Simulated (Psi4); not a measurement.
**C2H2F2O: single-point calculation**

C2H2F2O, SMILES FC1OC1F, computed with wB97M-V/def2-TZVPP, RKS (Psi4 1.11).

The geometry comes from this level: own PBE0/def2-TZVP.

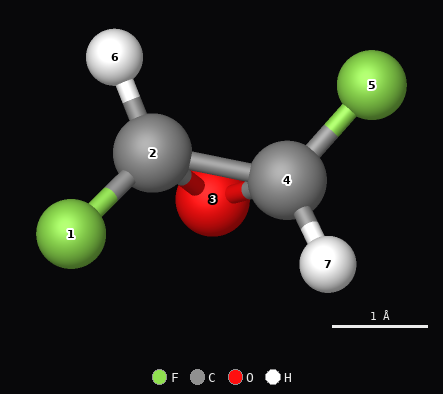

Figure 1. The structure (ball-and-stick view, seen at a tilt; atoms are numbered from 1 in the order of the input).

Input (job.in):
```
memory 3.3 GB

molecule {
  0 1
  F
  C 1 R2
  O 2 R3 1 A3
  C 3 R4 2 A4 1 D4
  F 4 R5 3 A5 2 D5
  H 2 R6 1 A6 3 D6
  H 4 R7 5 A7 3 D7

  R2 = 1.343867
  R3 = 1.395262
  A3 = 115.21403
  R4 = 1.395493
  A4 = 62.44804
  D4 = -111.26675
  R5 = 1.343731
  A5 = 115.21356
  D5 = -111.27358
  R6 = 1.086184
  A6 = 112.0324
  D6 = 136.74508
  R7 = 1.086177
  A7 = 112.04969
  D7 = 136.73415
  units angstrom
  symmetry c1
}

set {
  basis                def2-TZVPP
  scf_type             df
  dft_radial_points    99
  dft_spherical_points 590
  dft_vv10_postscf     true
}

result, w = energy("wb97m-v", return_wfn=True)
```

Hardware: 2 threads of Intel Xeon @ 2.90GHz (Ice Lake), 64 GiB of memory available, shared host.

Launched with:
```bash
psi4 -i job.in -o job.out -n 2
```

Log:
```
Psi4 1.11 release

   => Loading Basis Set <=

    Name: DEF2-TZVPP
    Role: ORBITAL
    Keyword: BASIS

         ---------------------------------------------------------
                                   SCF
                              RKS Reference
                        2 Threads,   3147 MiB Core
         ---------------------------------------------------------

  ==> Geometry <==

    Molecular point group: c1
    Full point group: C1

    Geometry (in Angstrom), charge = 0, multiplicity = 1:

       Center              X                  Y                   Z               Mass
    ------------   -----------------  -----------------  -----------------  -----------------
         F            0.523716401101     0.336884770588    -1.727749335703    18.998403162730
         C            0.523716401101     0.336884770588    -0.383882335703    12.000000000000
         O            0.523716401101    -0.925440523804     0.210500453230    15.994914619570
         C           -0.629262921319    -0.150280763892     0.341522366407    12.000000000000
         F           -0.881434422931     0.295144197158     1.583947067630    18.998403162730
         H            1.213664099424     1.070194589786     0.023578784533     1.007825032230
         H           -1.525394479732    -0.518955112852    -0.149199479207     1.007825032230

  Running in c1 symmetry.

  Rotational constants: A =      0.50108  B =      0.11992  C =      0.10811 [cm^-1]
  Rotational constants: A =  15022.10911  B =   3594.98831  C =   3241.02972 [MHz]
  Nuclear repulsion =  181.655796519235281

  Charge       = 0
  Multiplicity = 1
  Electrons    = 40
  Nalpha       = 20
  Nbeta        = 20

  ==> Algorithm <==

  SCF Algorithm Type is DF.
  DIIS enabled.
  MOM disabled.
  Fractional occupation disabled.
  Guess Type is SAD.
  Energy threshold   = 1.00e-06
  Density threshold  = 1.00e-06
  Integral threshold = 1.00e-12

  ==> Primary Basis <==

  Basis Set: DEF2-TZVPP
    Blend: DEF2-TZVPP
    Number of shells: 67
    Number of basis functions: 183
    Number of Cartesian functions: 210
    Spherical Harmonics?: true
    Max angular momentum: 3

  ==> DFT Potential <==

   => LibXC <=

    Version 7.1.2

   => Composite Functional: WB97M-V <=

    wB97M-V Hyb-GGA Exchange-Correlation Functional

    Deriv               =              1
    GGA                 =           TRUE
    Meta                =           TRUE

    Exchange Hybrid     =           TRUE
    MP2 Hybrid          =          FALSE

   => Exchange-Correlation Functionals <=

    1.0000   wB97M-V exchange-correlation functional

   => Exact (HF) Exchange <=

    0.8500            HF,LR [omega = 0.3000]
    0.1500               HF

   => LibXC Density Thresholds  <==

    XC_HYB_MGGA_XC_WB97M_V:  1.00E-13

   => VV10 Non-Local Parameters <=

    VV10 B              =     6.0000E+00
    VV10 C              =     1.0000E-02

   => Molecular Quadrature <=

    Radial Scheme          =       TREUTLER
    Pruning Scheme         =           NONE
    Nuclear Scheme         =       TREUTLER

    Blocking Scheme        =         OCTREE
    BS radius alpha        =              1
    Pruning alpha          =              1
    Radial Points          =             99
    Spherical Points       =            590
    Total Points           =         390259
    Total Blocks           =           2859
    Max Points             =            256
    Max Functions          =            178
    Weights Tolerance      =       1.00E-15

   => Loading Basis Set <=

    Name: (DEF2-TZVPP AUX)
    Role: JKFIT
    Keyword: DF_BASIS_SCF

  ==> Integral Setup <==

  DFHelper Memory: AOs need 0.311 GiB; user supplied 0.311 GiB.
  SCF_SUBTYPE=INCORE selected. In-core MEM_DF algorithm will be used.
  Using in-core AOs.

  ==> MemDFJK: Density-Fitted J/K Matrices <==

    J tasked:                   Yes
    K tasked:                   Yes
    wK tasked:                  Yes
    Omega:                3.000E-01
    Memory [MiB]:               318
    Algorithm:                 Core
    Schwarz Cutoff:           1E-12
    Mask sparsity (%):       2.9741
    Fitting Condition:        1E-10

   => Auxiliary Basis Set <=

  Basis Set: (DEF2-TZVPP AUX)
    Blend: DEF2-UNIVERSAL-JKFIT
    Number of shells: 137
    Number of basis functions: 417
    Number of Cartesian functions: 497
    Spherical Harmonics?: true
    Max angular momentum: 4

  Cached 50.0% of DFT collocation blocks in 1.949 [GiB].

  Minimum eigenvalue in the overlap matrix is 2.3947753557E-04.
  Reciprocal condition number of the overlap matrix is 3.1008515922E-05.
    Using symmetric orthogonalization.

  ==> Pre-Iterations <==

  SCF Guess: Superposition of Atomic Densities via on-the-fly atomic UHF (no occupation information).

   -------------------------
    Irrep   Nso     Nmo
   -------------------------
     A        183     183
   -------------------------
    Total     183     183
   -------------------------

  VV10: post-SCF option active

  ==> Iterations <==

                           Total Energy        Delta E     RMS |[F,P]|

   @DF-RKS iter SAD:  -352.14881585149277   -3.52149e+02   0.00000e+00
   @DF-RKS iter   1:  -352.41336522775248   -2.64549e-01   2.65928e-03 DIIS/ADIIS
   @DF-RKS iter   2:  -352.42372177402103   -1.03565e-02   2.67918e-03 DIIS/ADIIS
   @DF-RKS iter   3:  -352.49470144355905   -7.09797e-02   3.42696e-04 DIIS/ADIIS
   @DF-RKS iter   4:  -352.49602876185480   -1.32732e-03   1.28703e-04 DIIS/ADIIS
   @DF-RKS iter   5:  -352.49620264187996   -1.73880e-04   4.31212e-05 DIIS
   @DF-RKS iter   6:  -352.49622217799453   -1.95361e-05   1.22955e-05 DIIS
   @DF-RKS iter   7:  -352.49622413448509   -1.95649e-06   1.28370e-06 DIIS
   @DF-RKS iter   8:  -352.49622421375875   -7.92737e-08   2.65642e-07 DIIS
  Energy and wave function converged.

  ==> Computing Non-Self-Consistent VV10 Energy Correction <==

  ==> Post-Iterations <==

   Electrons on quadrature grid:
      Ntotal   =   39.9999992886 ; deviation = -7.114e-07

    Orbital Energies [Eh]
    ---------------------

    Doubly Occupied:

       1A    -24.930704     2A    -24.930637     3A    -19.393674
       4A    -10.502004     5A    -10.501678     6A     -1.393943
       7A     -1.380807     8A     -1.259498     9A     -0.834697
      10A     -0.799831    11A     -0.708826    12A     -0.689851
      13A     -0.632598    14A     -0.625088    15A     -0.599475
      16A     -0.562201    17A     -0.532855    18A     -0.501717
      19A     -0.451164    20A     -0.427179

    Virtual:

      21A      0.120988    22A      0.130754    23A      0.156291
      24A      0.156812    25A      0.178566    26A      0.198108
      27A      0.276638    28A      0.280804    29A      0.300410
      30A      0.355906    31A      0.373276    32A      0.375478
      33A      0.402055    34A      0.415211    35A      0.433516
      36A      0.486598    37A      0.494083    38A      0.526125
      39A      0.546585    40A      0.587861    41A      0.612361
      42A      0.738909    43A      0.739309    44A      0.756219
      45A      0.756391    46A      0.808887    47A      0.813263
      48A      0.851391    49A      0.862751    50A      0.867808
      51A      0.970018    52A      1.018738    53A      1.034227
      54A      1.046051    55A      1.059253    56A      1.079860
      57A      1.091066    58A      1.150882    59A      1.160480
      60A      1.177769    61A      1.220539    62A      1.380480
      63A      1.384002    64A      1.478558    65A      1.510026
      66A      1.581067    67A      1.592221    68A      1.636742
      69A      1.723008    70A      1.776411    71A      1.851665
      72A      1.865018    73A      1.972266    74A      1.983447
      75A      2.131734    76A      2.132917    77A      2.190537
      78A      2.228618    79A      2.265955    80A      2.318783
      81A      2.366113    82A      2.396772    83A      2.417180
      84A      2.474606    85A      2.474832    86A      2.515946
      87A      2.575698    88A      2.683855    89A      2.726499
      90A      2.791446    91A      2.820488    92A      2.827101
      93A      2.861578    94A      2.875034    95A      2.913011
      96A      2.937269    97A      2.989609    98A      3.046130
      99A      3.091593   100A      3.102286   101A      3.148873
     102A      3.154305   103A      3.183082   104A      3.193925
     105A      3.228331   106A      3.268814   107A      3.358997
     108A      3.375854   109A      3.437927   110A      3.506157
     111A      3.512410   112A      3.577575   113A      3.618423
     114A      3.676415   115A      3.712433   116A      3.784236
     117A      3.805640   118A      3.878438   119A      3.898920
     120A      3.938133   121A      3.961345   122A      4.006418
     123A      4.022459   124A      4.091270   125A      4.149125
     126A      4.218625   127A      4.232070   128A      4.328114
     129A      4.406226   130A      4.460365   131A      4.567456
     132A      4.712754   133A      4.718052   134A      4.765761
     135A      4.840764   136A      4.921152   137A      5.175273
     138A      5.184341   139A      5.254253   140A      5.328972
     141A      5.436821   142A      5.449935   143A      5.548168
     144A      5.708434   145A      5.866716   146A      5.946231
     147A      6.023798   148A      6.074853   149A      6.206897
     150A      6.695973   151A      6.799176   152A      6.856724
     153A      6.982240   154A      6.986779   155A      6.989909
     156A      6.991143   157A      7.060331   158A      7.093081
     159A      7.143292   160A      7.148517   161A      7.170831
     162A      7.270849   163A      7.380260   164A      7.457679
     165A      7.464005   166A      7.561421   167A      7.593336
     168A      7.827589   169A      8.506229   170A      8.520027
     171A      8.551990   172A      8.576979   173A      8.902363
     174A      8.908963   175A      9.027904   176A      9.058216
     177A      9.097042   178A      9.133904   179A     23.259667
     180A     23.409844   181A     44.263509   182A     57.639660
     183A     57.809989

    Final Occupation by Irrep:
              A
    DOCC [    20 ]
    NA   [    20 ]
    NB   [    20 ]

  @DF-RKS Final Energy:  -352.33439864039082

   => Energetics <=

    Nuclear Repulsion Energy =            181.6557965192352810
    One-Electron Energy =                -846.1073846688400408
    Two-Electron Energy =                 341.8354334451561840
    DFT Exchange-Correlation Energy =     -29.8800872638614656
    Empirical Dispersion Energy =           0.0000000000000000
    VV10 Nonlocal Energy =                  0.1618433279191788
    Total Energy =                       -352.3343986403908161

Computation Completed

Properties will be evaluated at   0.000000,   0.000000,   0.000000 [a0]

Properties computed using the SCF density matrix

 Multipole Moments:

 ------------------------------------------------------------------------------------
     Multipole            Electronic (a.u.)      Nuclear  (a.u.)        Total (a.u.)
 ------------------------------------------------------------------------------------

 L = 1.  Multiply by 2.5417464519 to convert [e a0] to [Debye]
 Dipole X            :         -0.2555741            0.0477336           -0.2078405
 Dipole Y            :          0.4510033           -0.0839038            0.3670996
 Dipole Z            :         -0.1020402            0.0189024           -0.0831378
 Magnitude           :                                                    0.4299671

 ------------------------------------------------------------------------------------

	total time  =         34 seconds =       0.57 minutes

    Psi4 run time: 0:00:34.54
```

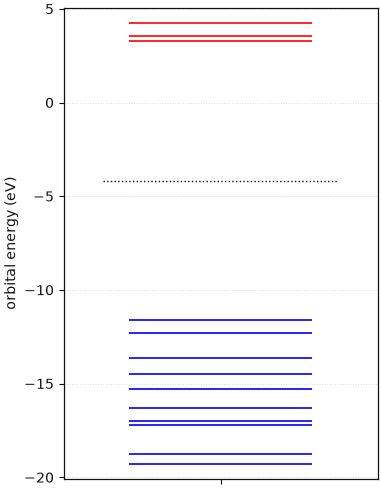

Figure 2. Orbital energies near the frontier; the dotted line parts filled from empty levels, and levels within 0.02 eV of each other stand side by side. Highest filled −11.62 eV, lowest empty 3.29 eV, 14.91 eV apart.

Summary:

| quantity | value |
| --- | --- |
| outcome | converged |
| total energy | −352.334399 hartree |
| basis functions | 183 |
| HOMO | −11.62 eV |
| LUMO | 3.29 eV |
| dipole moment | 1.09 D |
| wall time | 36 s (CPU time 2.1 min) |
| peak memory | 2.6 GiB |
